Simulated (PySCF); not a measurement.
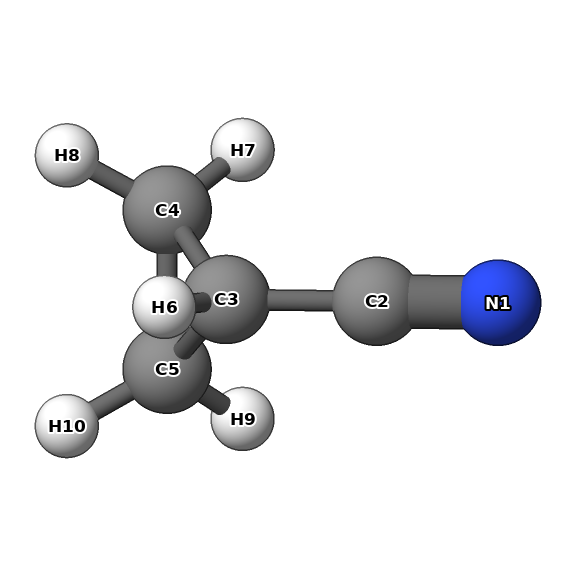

The thickness of each stick grows with its Mayer bond order. The geometry was computed by an optimisation with GFN2-xTB. No frequency run is at hand to confirm it as a minimum. Computed with PBE0/pcSseg-1 (PySCF 2.14.0).

Question: Which bond has the highest Mayer bond order?

Answer: N1–C2, 3.05, at a length of 1.145 Å.

List the Mayer bond orders of N1–C2, C2–C3, C3–C4, C3–H6, C4–C5, C4–H7, C4–H8 (one bond of each equivalent set).

| bond | Mayer order | length (Å) |
| --- | --- | --- |
| N1–C2 | 3.05 | 1.145 |
| C2–C3 | 1.01 | 1.420 |
| C3–C4 | 0.92 | 1.510 |
| C3–H6 | 0.93 | 1.084 |
| C4–C5 | 0.98 | 1.490 |
| C4–H7 | 0.95 | 1.080 |
| C4–H8 | 0.95 | 1.079 |

The PBE0/pcSseg-1 NMR shielding run behind this (10 atoms in its input) took 6.9 s of wall time on one thread (processor not recorded).
